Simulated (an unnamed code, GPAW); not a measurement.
# Ballistic transport through a Na chain with CO on top of one atom, from relaxation to T(E), part 3 of 4

Aim: the conductance of a Na chain with CO on top of one atom after relaxation, and whether geometry, basis or functional moves it most.

GPAW 26.7.0 and the unnamed code; unnamed-code plane waves; relaxation of the junction with the lead ends held (the session's first sound run).

So far, transmission at the Fermi level (one spin): step 3 (plane-wave reference (PBE)) 0.983. Also open channels of the lead at the Fermi level (one spin): step 3 1.

### Step 4. GPAW, dzp

Localised orbitals split the wire into layers that couple to their neighbours alone, which is what the Green's function method needs; double zeta with polarisation is the usual level for numbers.

This step: GPAW LCAO, PAW setups; Landauer transmission from Green's functions with principal layers (ASE), zero bias (GPAW 26.7.0).

run.py

```python
import json
import numpy as np
from ase import Atoms
from ase.transport.calculators import TransportCalculator
from gpaw import GPAW, FermiDirac
from gpaw.lcao.tools import get_lcao_hamiltonian
from scipy.linalg import eigh

# The junction with lead layers at both ends, along the third cell vector
device = Atoms(
    ['Na', 'Na', 'Na', 'Na', 'Na', 'Na', 'Na', 'Na', 'C', 'O', 'Na', 'Na', 'Na', 'Na', 'Na', 'Na', 'Na'],
    positions=[
        [4.50000, 4.50000, 1.65000],
        [4.50000, 4.50000, 4.95000],
        [4.50000, 4.50000, 8.25000],
        [4.50000, 4.50000, 11.55000],
        [4.50000, 4.50000, 14.85000],
        [4.60667, 4.46149, 18.53384],
        [4.00689, 4.64812, 22.12010],
        [6.07677, 3.86969, 24.78931],
        [8.41665, 3.82241, 26.02281],
        [9.19640, 4.16019, 26.79099],
        [3.88315, 4.56124, 27.39104],
        [4.61321, 4.41359, 30.95580],
        [4.50000, 4.50000, 34.65000],
        [4.50000, 4.50000, 37.95000],
        [4.50000, 4.50000, 41.25000],
        [4.50000, 4.50000, 44.55000],
        [4.50000, 4.50000, 47.85000]],
    cell=[[9.0, 0.0, 0.0], [0.0, 9.0, 0.0], [0.0, 0.0, 49.5]],
    pbc=True)

# One principal layer of the lead: the first 4 atoms of the device
lead = Atoms(
    ['Na', 'Na', 'Na', 'Na'],
    positions=[
        [4.50000, 4.50000, 1.65000],
        [4.50000, 4.50000, 4.95000],
        [4.50000, 4.50000, 8.25000],
        [4.50000, 4.50000, 11.55000]],
    cell=[[9.0, 0.0, 0.0], [0.0, 9.0, 0.0], [0.0, 0.0, 13.2]],
    pbc=True)

settings = dict(mode='lcao', basis='dzp', xc='PBE', h=0.18,
                occupations=FermiDirac(0.1), maxiter=250,
                mixer=dict(beta=0.1, nmaxold=8, weight=100.0),
                convergence=dict(density=0.0001))
energies = np.arange(-2, 2 + 1e-9, 0.025)
eta = 0.0001
n1, n2 = 1, 1
# k and -k transmit alike, so half of the mesh across the current serves
mesh = [(i, j) for i in range(n1) for j in range(n2) if (i, j) <= (-i % n1, -j % n2)]
weights = np.array([1 if (i, j) == (-i % n1, -j % n2) else 2 for i, j in mesh]) / (n1 * n2)


def ground_state(atoms, size, txt):
    atoms.calc = GPAW(kpts={'size': size, 'gamma': True}, symmetry={'tolerance': 1e-3}, txt=txt, **settings)
    atoms.get_potential_energy()
    return atoms.calc.get_fermi_level()


def blocks(atoms, fermi, points, nz, cells):
    """H - E_F S and S between cell 0 and the cells above it, at each point across the current."""
    kz = np.arange(nz) / nz
    calc = atoms.calc.fixed_density(kpts=[(*k, z) for k in points for z in kz], symmetry='off', txt=None)
    H, S = get_lcao_hamiltonian(calc)
    H = (H - fermi * S).reshape(len(H), len(points), nz, *S.shape[1:])
    S = S.reshape(H.shape[1:])
    phases = [np.exp(-2j * np.pi * kz * R) / nz for R in cells]
    return [(np.einsum('skzij,z->ksij', H, p), np.einsum('kzij,z->kij', S, p)) for p in phases]


def pair(a, b):
    return np.block([[a, b], [b.T.conj(), a]])


def count_channels(h, s, cells, nk=240):
    """Half the number of times that the lead's bands cross each energy, unfolded to its shortest repeat."""
    b = len(h) // cells
    bands = []
    for k in (np.arange(nk + 1) + 0.5) / nk:
        hk, sk = h[:b, :b].copy(), s[:b, :b].copy()
        for R in range(1, cells):
            phase, block = np.exp(2j * np.pi * k * R), slice(R * b, (R + 1) * b)
            hk += h[:b, block] * phase + (h[:b, block] * phase).T.conj()
            sk += s[:b, block] * phase + (s[:b, block] * phase).T.conj()
        w, u = eigh(sk)
        x = u[:, w > 1e-5] / w[w > 1e-5]**0.5  # drop near-dependent combinations
        bands.append(np.r_[eigh(x.T.conj() @ hk @ x, eigvals_only=True), [1e9] * (w <= 1e-5).sum()])
    below = np.array(bands)[:, :, None] < energies
    return (below[1:] != below[:-1]).sum((0, 1)) / 2


fermi_lead = ground_state(lead, (1, 1, 9), 'lead.txt')
fermi_device = ground_state(device, (1, 1, 2), 'device.txt')
T, channels, eigen, tail, misfit, shifts = [], [], [], 0.0, 0.0, []
for first in range(0, len(mesh), 384):
    points = [(i / n1, j / n2) for i, j in mesh[first:first + 384]]
    (H0k, S0k), (H1k, S1k), (H2k, _) = blocks(lead, fermi_lead, points, 5, range(3))
    [(Hk, Sk)] = blocks(device, fermi_device, points, 2, [0])
    tail = max(tail, abs(H2k).max())
    for H0, S0, H1, S1, H, S in zip(H0k, S0k, H1k, S1k, Hk, Sk):
        n = len(S0)
        # Shift the lead onto the potential of the device's first layer
        shift = ((H[:, 0, 0] - H0[:, 0, 0]) / S0[0, 0]).real.mean()
        shifts.append(shift)
        misfit = max(misfit, abs(H[:, :n, :n] - H0 - shift * S0).max())
        Tk, Ck, Ek = [], [], []
        for s in range(len(H)):
            t = s % len(H0)  # a lead without moments serves both spins
            h1, s1 = pair(H0[t] + shift * S0, H1[t] + shift * S1), pair(S0, S1)
            leads = dict(h1=h1, s1=s1, energies=energies, eta=eta, eta1=eta, eta2=eta)
            calc = TransportCalculator(h=H[s], s=S, eigenchannels=3, **leads)
            Tk.append(calc.get_transmission())
            Ek.append(np.sort(calc.eigenchannels_ne, axis=0)[::-1])
            Ck.append(count_channels(h1, s1, 8))
        T.append(Tk)
        channels.append(Ck)
        eigen.append(Ek)
T, channels = np.array(T), np.array(channels)
mean, open_channels = np.einsum('kse,k->se', T, weights), np.einsum('kse,k->se', channels, weights)

print(f'basis functions: device {len(S)}, principal layer {n}')
print(f'Fermi level: lead {fermi_lead:.4f} eV, device {fermi_device:.4f} eV; lead shifted by {np.mean(shifts):.4f} eV')
print(f'largest coupling past the next layer {tail:.2e} eV, largest misfit of the first layer {misfit:.3f} eV')
print('  E-E_F (eV)   ' + 'T (one spin)  channels')
for e, t, c in zip(energies, mean.T, open_channels.T):
    print(f'{e:10.3f}  ', *[f'{x:11.4e}' for x in t], *[f'{x:9.4f}' for x in c])

kT = 8.617333e-5 * 300
fine = np.linspace(energies[0], energies[-1], 4001)
both = np.exp(np.interp(fine, energies, np.log(np.maximum(mean.sum(0) * 2 / len(mean), 1e-30))))
fermi = lambda mu: 1 / (1 + np.exp(np.clip((fine - mu) / kT, -200, 200)))
slope = fermi(0) * (1 - fermi(0)) / kT
G = np.trapezoid(both * slope, fine) / 2
seebeck = -np.trapezoid(both * slope * fine, fine) / (2 * G * 300) * 1e6
print(f'conductance at 300 K: {G:.5g} G0 a cell; thermopower {seebeck:.4g} uV/K')
bias = [0.1, 0.2, 0.5, 1.0, 1.5, 2.0]
current = [38.74 * np.trapezoid(both * (fermi(V / 2) - fermi(-V / 2)), fine) for V in bias]
for V, I in zip(bias, current):
    print(f'current from the zero-bias T(E) at {V} V: {I:.5g} uA')
zero = abs(energies).argmin()
json.dump(dict(energies=energies.tolist(), T=mean.tolist(), channels=open_channels.tolist(), G=G, seebeck=seebeck,
               bias=bias, current=current, tail=tail, misfit=misfit, shift=np.mean(shifts), n_device=len(S), n_lead=n,
               fermi=[fermi_lead, fermi_device], energy=device.get_potential_energy(),
               moments=device.get_magnetic_moments().tolist(), mesh=mesh, weights=weights.tolist(),
               T_k=T[:, :, zero].tolist(), eigen=np.array(eigen[0]).tolist()), open('result.json', 'w'))
```

Command:

```bash
OMP_NUM_THREADS=1 OPENBLAS_NUM_THREADS=1 python run.py
```

The log of the run:

```text
basis functions: device 281, principal layer 68
Fermi level: lead -2.4843 eV, device -2.3831 eV; lead shifted by -0.0011 eV
largest coupling past the next layer 4.16e-12 eV, largest misfit of the first layer 0.024 eV
  E-E_F (eV)   T (one spin)  channels
    -2.000    6.2013e-11    0.0000
    -1.975    6.1752e-11    0.0000
    -1.950    6.1486e-11    0.0000
    -1.925    6.1216e-11    0.0000
    -1.900    6.0940e-11    0.0000
    -1.875    6.0660e-11    0.0000
    -1.850    6.0373e-11    0.0000
    -1.825    6.0081e-11    0.0000
    -1.800    5.9781e-11    0.0000
    -1.775    5.9475e-11    0.0000
    -1.750    5.9161e-11    0.0000
    -1.725    5.8839e-11    0.0000
    -1.700    5.8508e-11    0.0000
    -1.675    5.8166e-11    0.0000
    -1.650    5.7814e-11    0.0000
    -1.625    5.7449e-11    0.0000
[...]
1.825    1.6311e+00    3.0000
     1.850    1.6043e+00    3.0000
     1.875    1.6419e+00    3.0000
     1.900    1.7265e+00    3.0000
     1.925    1.8352e+00    3.0000
     1.950    1.9442e+00    3.0000
     1.975    2.0340e+00    3.0000
     2.000    2.0943e+00    3.0000
conductance at 300 K: 0.98018 G0 a cell; thermopower -0.8802 uV/K
current from the zero-bias T(E) at 0.1 V: 7.5911 uA
current from the zero-bias T(E) at 0.2 V: 15.162 uA
current from the zero-bias T(E) at 0.5 V: 37.611 uA
current from the zero-bias T(E) at 1.0 V: 71.646 uA
current from the zero-bias T(E) at 1.5 V: 88.752 uA
current from the zero-bias T(E) at 2.0 V: 106.22 uA
```

This step gave:

```yaml
conductance: 0.9802 G₀
largest_coupling_past_the_next_principal_layer: 4.16e-12 eV
largest_misfit_of_the_first_principal_layer: 0.02350 eV
shift_that_aligns_the_lead: -0.001064 eV
basis_functions_of_the_junction: 281
basis_functions_of_a_principal_layer: 68
transmission_at_the_fermi_level_one_spin: 0.9814
```

One spin. Transmission, zone mean against energy, zero at the Fermi level:

| energy (eV) | transmission, zone mean |
| --- | --- |
| -2.0000 | 6.2e-11 |
| -1.7500 | 5.9e-11 |
| -1.5000 | 5.5e-11 |
| -1.2500 | 4.8e-11 |
| -1.0000 | 1.2e-11 |
| -0.8250 | 0.851 |
| -0.7500 | 0.297 |
| -0.5000 | 0.971 |
| -0.4500 | 0.995 |
| -0.2500 | 0.938 |
| 0.0000 | 0.981 |
| 0.2500 | 0.972 |
| 0.5000 | 0.0546 |
| 0.7500 | 0.615 |
| 1.0000 | 0.866 |
| 1.0500 | 0.871 |
| 1.2500 | 0.804 |
| 1.5000 | 0.290 |
| 1.7500 | 0.920 |
| 2.0000 | 2.09 |

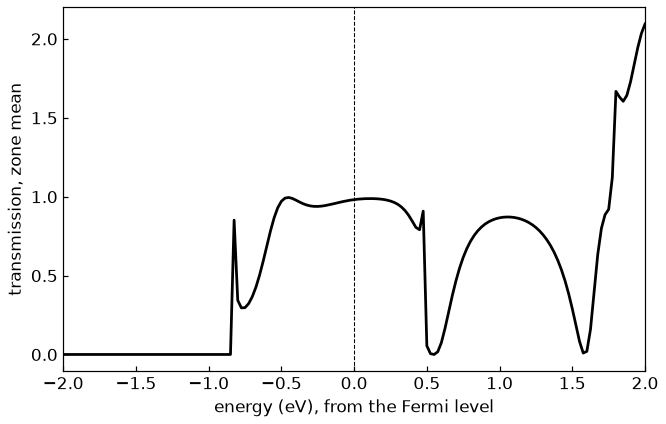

Transmission, zone mean against energy.

Crossings of the lead's bands, unfolded to its shortest repeat. Open channels, zone mean against energy, zero at the Fermi level:

| energy (eV) | open channels, zone mean |
| --- | --- |
| -1.0000 | 0 |
| -0.7500 | 1 |
| -0.5000 | 1 |
| -0.2500 | 1 |
| 0.0000 | 1 |
| 0.2500 | 1 |
| 0.5000 | 1 |
| 0.7500 | 1 |
| 1.0000 | 1 |
| 1.2500 | 1 |
| 1.5000 | 1 |
| 1.7500 | 1 |
| 2.0000 | 3 |

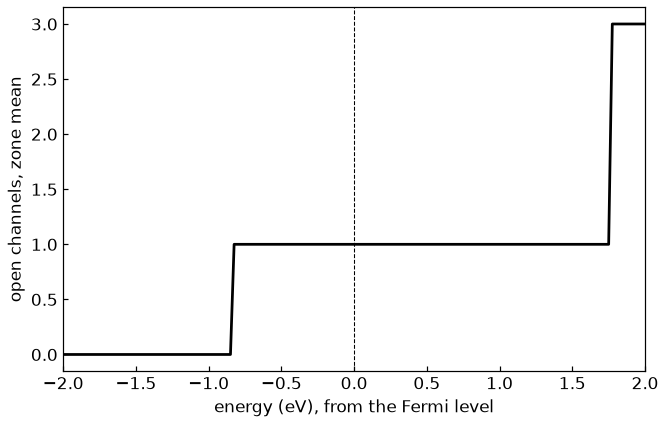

Open channels, zone mean against energy.

Not self-consistent under bias; the bias window is split evenly. Table of current through one cell, from the zero-bias transmission by bias:

```csv
bias (V),"current through one cell, from the zero-bias transmission (μA)"
0.100,7.59
0.200,15.2
0.500,37.6
1.000,71.6
1.500,88.8
2.000,106
```

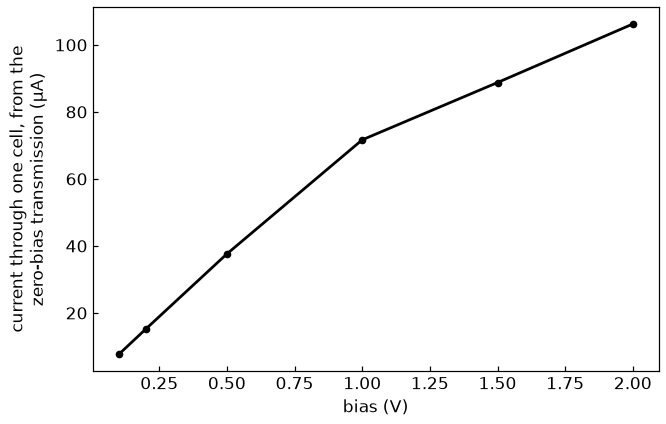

Current through one cell, from the zero-bias transmission, plotted against bias.

Transmission of the three most open eigenchannels against energy, zero at the Fermi level:

```csv
energy (eV),channel 1,channel 2,channel 3
-1.000,1.2e-11,0,0
-0.500,0.971,3.3e-11,0
0.000,0.981,3.4e-11,0
0.500,0.0546,2.7e-11,0
1.000,0.866,1.7e-11,0
1.500,0.290,8.0e-12,0
2.000,0.827,0.680,0.587
```

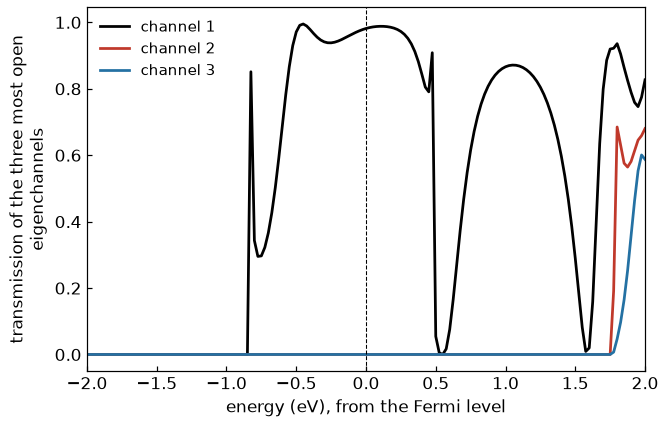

Transmission of the three most open eigenchannels against energy.

At the Fermi level T is 0.981 against 0.983 in plane waves. Couplings past the next layer reach 4.2e-12 eV, small enough to drop; the matrix elements of the cell's first layer differ from the bulk lead's by up to 0.024 eV. That layer keeps its own values in the calculation, and only beyond it is the lead taken as perfect. The Fermi levels of lead and junction count from different zeros of potential, one for each periodic cell; with both set to zero, the small remaining shift is what aligns them. By hand: G = 0.9802 × 77.48 μS = 75.9 μS, a resistance of 13.2 kΩ; at 0.1 V a linear junction would pass 7.59 μA, and the integral over the bias window gives 7.59 μA.

### Step 5. GPAW, szp: basis = "szp(dzp)"

The second zeta is dropped, the polarisation orbitals stay.

run.py, as its differences from that of step 4:

```diff
@@ -43,3 +43,3 @@
 
-settings = dict(mode='lcao', basis='dzp', xc='PBE', h=0.18,
+settings = dict(mode='lcao', basis='szp(dzp)', xc='PBE', h=0.18,
                 occupations=FermiDirac(0.1), maxiter=250,
```

The log of the run:

```text
basis functions: device 168, principal layer 40
Fermi level: lead -2.5059 eV, device -2.4278 eV; lead shifted by -0.0001 eV
largest coupling past the next layer 4.06e-12 eV, largest misfit of the first layer 0.014 eV
  E-E_F (eV)   T (one spin)  channels
    -2.000    1.3186e-10    0.0000
    -1.975    1.3141e-10    0.0000
    -1.950    1.3095e-10    0.0000
[...]
1.975    1.8805e+00    3.0000
     2.000    1.9524e+00    3.0000
conductance at 300 K: 0.97194 G0 a cell; thermopower -0.5515 uV/K
current from the zero-bias T(E) at 0.1 V: 7.5265 uA
current from the zero-bias T(E) at 0.2 V: 15.029 uA
current from the zero-bias T(E) at 0.5 V: 37.144 uA
current from the zero-bias T(E) at 1.0 V: 64.036 uA
current from the zero-bias T(E) at 1.5 V: 85.186 uA
current from the zero-bias T(E) at 2.0 V: 104.85 uA
```

Numbers from this step:

* conductance: 0.9719 G₀
* largest coupling past the next principal layer: 4.06e-12 eV
* largest misfit of the first principal layer: 0.01431 eV
* shift that aligns the lead: -1.23e-4 eV
* basis functions of the junction: 168
* basis functions of a principal layer: 40
* transmission at the Fermi level (one spin): 0.9734

The conductance, 0.972 G₀, lies 0.8 % below that of the dzp run.

### Step 6. GPAW, sz: basis = "sz(dzp)"

The minimal basis is the cheapest rung: no second zeta and no polarisation.

run.py, as its differences from that of step 5:

```diff
@@ -43,3 +43,3 @@
 
-settings = dict(mode='lcao', basis='szp(dzp)', xc='PBE', h=0.18,
+settings = dict(mode='lcao', basis='sz(dzp)', xc='PBE', h=0.18,
                 occupations=FermiDirac(0.1), maxiter=250,
```

The log of the run:

```text
basis functions: device 113, principal layer 28
Fermi level: lead -2.4843 eV, device -2.4189 eV; lead shifted by -0.0011 eV
largest coupling past the next layer 4.26e-12 eV, largest misfit of the first layer 0.031 eV
  E-E_F (eV)   T (one spin)  channels
    -2.000    1.5657e-14    0.0000
    -1.975    1.5533e-14    0.0000
    -1.950    1.5408e-14    0.0000
[...]
1.975    1.7702e+00    3.0000
     2.000    1.8046e+00    3.0000
conductance at 300 K: 0.96755 G0 a cell; thermopower -0.241 uV/K
current from the zero-bias T(E) at 0.1 V: 7.4917 uA
current from the zero-bias T(E) at 0.2 V: 14.953 uA
current from the zero-bias T(E) at 0.5 V: 36.604 uA
current from the zero-bias T(E) at 1.0 V: 60.534 uA
current from the zero-bias T(E) at 1.5 V: 85.576 uA
current from the zero-bias T(E) at 2.0 V: 105.5 uA
```

Numbers from this step:

```
conductance                                    : 0.9675 G₀
largest coupling past the next principal layer : 4.26e-12 eV
largest misfit of the first principal layer    : 0.03060 eV
shift that aligns the lead                     : -0.001137 eV
basis functions of the junction                : 113
basis functions of a principal layer           : 28
transmission at the Fermi level (one spin)     : 0.9693
```

The conductance, 0.968 G₀, lies 1.3 % below that of the dzp run.

### Step 7. LDA in the dzp basis: xc = "LDA"

Back in the dzp basis, the functional changes from PBE to LDA, to set the spread between functionals beside that between bases.

run.py, as its differences from that of step 6:

```diff
@@ -43,3 +43,3 @@
 
-settings = dict(mode='lcao', basis='sz(dzp)', xc='PBE', h=0.18,
+settings = dict(mode='lcao', basis='dzp', xc='LDA', h=0.18,
                 occupations=FermiDirac(0.1), maxiter=250,
```

The log of the run:

```text
basis functions: device 281, principal layer 68
Fermi level: lead -2.6221 eV, device -2.5235 eV; lead shifted by -0.0006 eV
largest coupling past the next layer 2.46e-11 eV, largest misfit of the first layer 0.021 eV
  E-E_F (eV)   T (one spin)  channels
    -2.000    6.1948e-11    0.0000
    -1.975    6.1690e-11    0.0000
    -1.950    6.1428e-11    0.0000
[...]
1.975    2.0025e+00    3.0000
     2.000    2.0980e+00    3.0000
conductance at 300 K: 0.97732 G0 a cell; thermopower -0.8833 uV/K
current from the zero-bias T(E) at 0.1 V: 7.5686 uA
current from the zero-bias T(E) at 0.2 V: 15.116 uA
current from the zero-bias T(E) at 0.5 V: 37.464 uA
current from the zero-bias T(E) at 1.0 V: 70.122 uA
current from the zero-bias T(E) at 1.5 V: 87.404 uA
current from the zero-bias T(E) at 2.0 V: 104.61 uA
```

This step gave:

| Item | Value |
| --- | --- |
| conductance | 0.9773 G₀ |
| largest coupling past the next principal layer | 2.46e-11 eV |
| largest misfit of the first principal layer | 0.02087 eV |
| shift that aligns the lead | -6.25e-4 eV |
| basis functions of the junction | 281 |
| basis functions of a principal layer | 68 |
| transmission at the Fermi level (one spin) | 0.9787 |

One spin. Table of transmission, zone mean by energy, zero at the Fermi level:

| energy (eV) | transmission, zone mean |
| --- | --- |
| -2.0000 | 6.2e-11 |
| -1.7500 | 5.9e-11 |
| -1.5000 | 5.5e-11 |
| -1.2500 | 4.9e-11 |
| -1.0000 | 1.4e-11 |
| -0.8000 | 0.499 |
| -0.7500 | 0.325 |
| -0.5000 | 0.964 |
| -0.4500 | 0.996 |
| -0.2500 | 0.936 |
| 0.0000 | 0.979 |
| 0.2500 | 0.963 |
| 0.5000 | 0.00904 |
| 0.7500 | 0.646 |
| 1.0000 | 0.878 |
| 1.0750 | 0.884 |
| 1.2500 | 0.826 |
| 1.5000 | 0.311 |
| 1.7500 | 0.870 |
| 2.0000 | 2.10 |

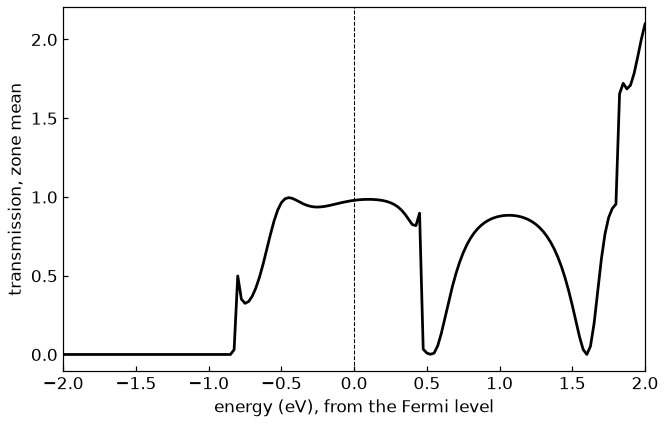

Transmission, zone mean against energy.

The conductance, 0.977 G₀, lies 0.3 % below that of the dzp run.

[end of part 3 of 4]

[Logs are printed without paths, hosts, clocks, repeated set-up lines and the standing remarks that a program may print on its own settings, such as how far it seeks lower states.]

[Hosts, paths, dates, database ids (printed as entryN), source tags and the programs' standing remarks are cut or masked in the printed files.]
